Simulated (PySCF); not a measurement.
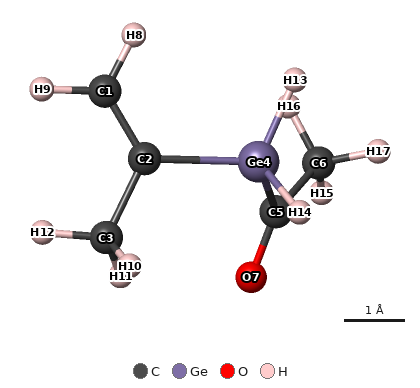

**Figure 1.** The structure (ball-and-stick view, seen at a tilt; atoms are numbered from 1 in the order of the input). Sticks mark near contacts. Bond lengths as drawn: C–C 1.32 to 1.50 Å, C–Ge 1.96 to 2.02 Å, C–H 1.08 to 1.09 Å, C–O 1.20 Å and Ge–H 1.51 Å.

Run report: C5H10GeO, NMR shielding calculation

- system: C5H10GeO, SMILES C=[C](C)[GeH2][C](C)=O
- method: GIAO PBE0/pcSseg-1 NMR shielding, non-relativistic, gas phase (PySCF 2.14.0)

The geometry comes from this level: GFN2-xTB. Figures and captions count atoms from 1; the log counts them from 0 in places.

**Input file**
```
{"job": {"kind": "nmr", "xc": "PBE0", "basis": "pcSseg-1"}, "charge": 0, "multiplicity": 1}
C     -1.745317    -1.077166    -1.136626
C     -1.379366    -0.095345    -0.326030
C     -2.226020     0.387009     0.806623
Ge     0.371632     0.780219    -0.490340
C      1.510465     0.286336     1.100060
C      2.813840    -0.391588     0.813337
O      1.110593     0.526546     2.210415
H     -1.111839    -1.409106    -1.944260
H     -2.692194    -1.586422    -1.031276
H     -2.511360     1.426269     0.638435
H     -1.655244     0.352313     1.735133
H     -3.127472    -0.212577     0.917099
H      1.060232     0.402862    -1.783216
H      0.191003     2.275893    -0.481391
H      3.324452    -0.687376     1.727129
H      2.622207    -1.261922     0.186223
H      3.437392     0.296085     0.242054
```

The first line tells a small driver script what to run in PySCF; the rest is the geometry in Å.

Run on 1 CPU thread, shared host.

Command:
```bash
OMP_NUM_THREADS=1 python <driver script> task.json out
```

**The program's output**
```
coarse grid: 63216 points
cycle   1  E = -2347.7285783562  dE =  6.666e-02  |g| = 1.156e+00  |ddm| = 3.759e+00
cycle   2  E = -2347.1975462184  dE =  5.310e-01  |g| = 1.971e+00  |ddm| = 2.331e+00
cycle   3  E = -2347.8706079995  dE = -6.731e-01  |g| = 4.295e-01  |ddm| = 1.994e+00
cycle   4  E = -2347.9031933157  dE = -3.259e-02  |g| = 9.481e-02  |ddm| = 3.299e-01
cycle   5  E = -2347.9044727906  dE = -1.279e-03  |g| = 1.921e-02  |ddm| = 8.667e-02
cycle   6  E = -2347.9045566212  dE = -8.383e-05  |g| = 5.251e-03  |ddm| = 2.718e-02
cycle   7  E = -2347.9045619587  dE = -5.337e-06  |g| = 1.956e-03  |ddm| = 4.875e-03
final grid: 134008 points
cycle   8  E = -2347.9046260609  dE =  1.517e-06  |g| = 3.385e-03  |ddm| = 5.467e-03
cycle   9  E = -2347.9046196939  dE =  6.367e-06  |g| = 6.468e-03  |ddm| = 7.185e-03
cycle  10  E = -2347.9046285375  dE = -8.844e-06  |g| = 5.305e-04  |ddm| = 4.735e-03
cycle  11  E = -2347.9046285987  dE = -6.129e-08  |g| = 1.000e-04  |ddm| = 4.045e-04
cycle  12  E = -2347.9046286009  dE = -2.160e-09  |g| = 1.718e-05  |ddm| = 9.036e-05
cycle  13  E = -2347.9046286010  dE = -6.776e-11  |g| = 5.704e-06  |ddm| = 1.458e-05
```

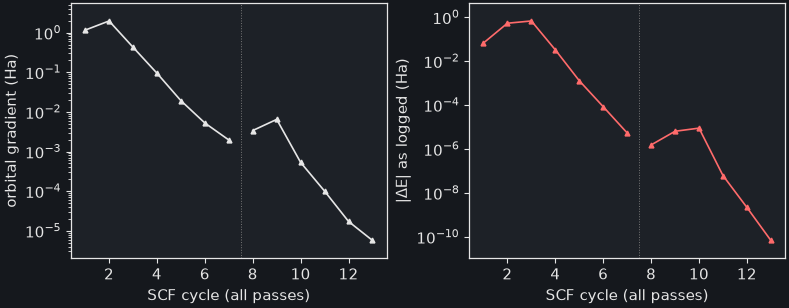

**Figure 2.** Convergence of the self-consistent field: orbital gradient and size of the energy change against the SCF cycle. The dotted line marks the change from a coarse to the final integration grid. The first 7 cycles use a coarse grid, the final grid takes over at cycle 8, and the field converges after 13 cycles in all.

```
converged SCF energy = -2347.9046286010

GIAO shielding tensors (ppm)
atom      isotropic    diamagn.    paramagn.     s11        s22        s33       span
  0 C       54.634     253.511    -198.877    -56.591     78.328    142.164    198.755
  1 C       34.248     265.359    -231.111    -74.947     13.630    164.059    239.006
  2 C      158.885     246.736     -87.852    143.823    147.240    185.590     41.767
  3 Ge    1533.601    2758.143   -1224.542   1431.226   1571.267   1598.311    167.086
  4 C      -51.366     254.493    -305.859   -137.245   -106.544     89.691    226.937
  5 C      143.021     252.584    -109.563    111.229    128.248    189.584     78.355
  6 O     -466.817     401.940    -868.758  -1246.424   -472.789    318.761   1565.185
  7 H       26.157      32.728      -6.571     22.896     23.935     31.641      8.745
  8 H       25.688      30.921      -5.233     22.539     24.936     29.588      7.049
  9 H       29.594      29.160       0.434     25.675     28.149     34.958      9.282
 10 H       29.179      30.893      -1.714     23.991     29.308     34.238     10.247
 11 H       29.762      29.746       0.016     25.987     27.979     35.320      9.333
 12 H       27.141      31.609      -4.468     21.225     22.913     37.283     16.058
 13 H       27.520      30.791      -3.271     21.701     22.848     38.011     16.310
 14 H       29.434      27.903       1.532     26.611     26.917     34.775      8.164
 15 H       28.952      31.028      -2.076     26.180     29.837     30.839      4.659
 16 H       29.109      28.872       0.237     26.406     29.206     31.714      5.308
```

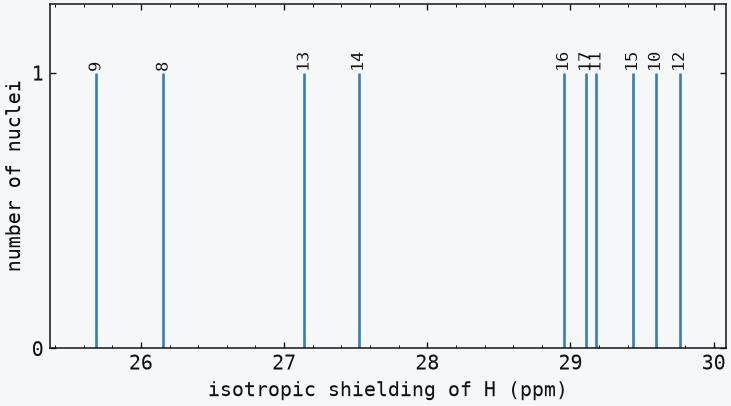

**Figure 3.** Isotropic shieldings of the hydrogen nuclei in this fixed geometry, labelled by atom number; shielding grows to the right, so chemical shift grows to the left. The least shielded is H9 (25.7 ppm), the most shielded H12 (29.8 ppm).

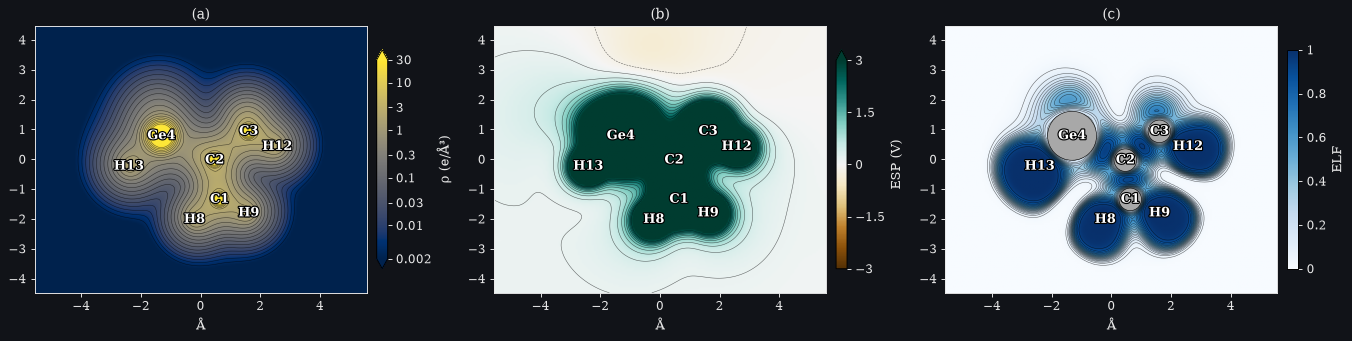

**Figure 4.** (a) electron density; (b) electrostatic potential; (c) ELF on the plane of atoms C1, C2 and C3. Grey discs, where drawn, cover atomic cores. Atoms in the plane: C, Ge and H. C–C (1.32 Å): ρ is about 2.3 e/Å³ halfway; the ELF peaks at about 0.90 between the atoms; a double or triple bond. Ge–H (1.51 Å): ρ at the midpoint is about 1.1 e/Å³, with its minimum of 0.93 e/Å³ about 0.9 Å from Ge; the ELF climbs to about 1 towards the hydrogen.

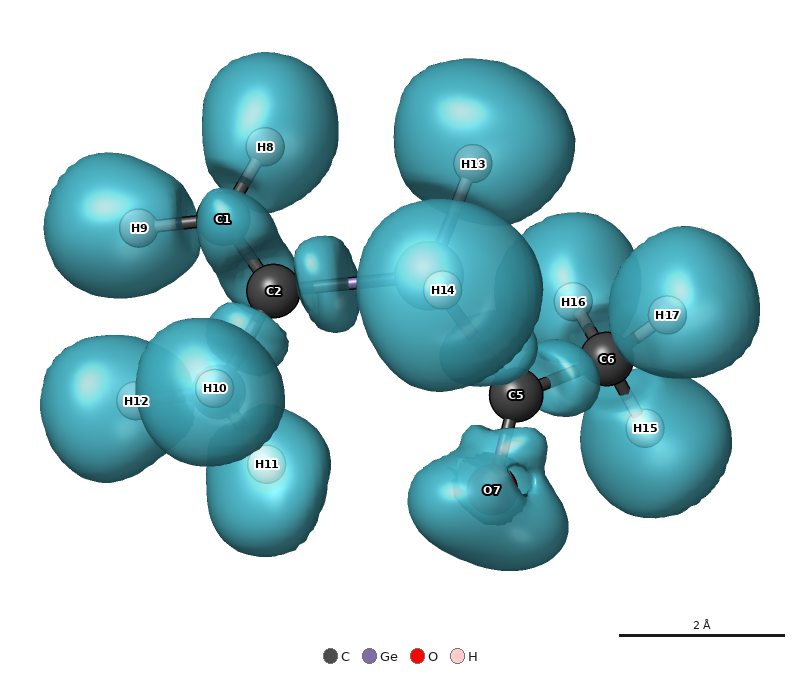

**Figure 5.** Isosurface of the electron localisation function at 0.75 (cyan), seen at a tilt. Core shells and regions of very low density are left out. Profiles from the grid: C–O (1.20 Å): the ELF peaks at about 0.85 between the atoms; a double or triple bond. C–C (1.32 Å): the ELF peaks at about 0.90 between the atoms; a double or triple bond.

**Results in brief**

| quantity | value |
| --- | --- |
| outcome | converged |
| total energy | −2347.904629 hartree |
| HOMO | −6.67 eV |
| LUMO | −0.99 eV |
| dipole moment | 1.99 D |
| isotropic shielding, C | −51.4 to 158.9 ppm |
| isotropic shielding, Ge | 1533.6 ppm |
| isotropic shielding, O | −466.8 ppm |
| isotropic shielding, H | 25.7 to 29.8 ppm |
| wall time | 36 s |
| peak memory | 0.81 GiB |

**Remarks**

Spin–orbit coupling is left out, which matters for the heavy atoms.

Hardware used: one thread of Arm Neoverse V2. The machine was shared with other jobs.
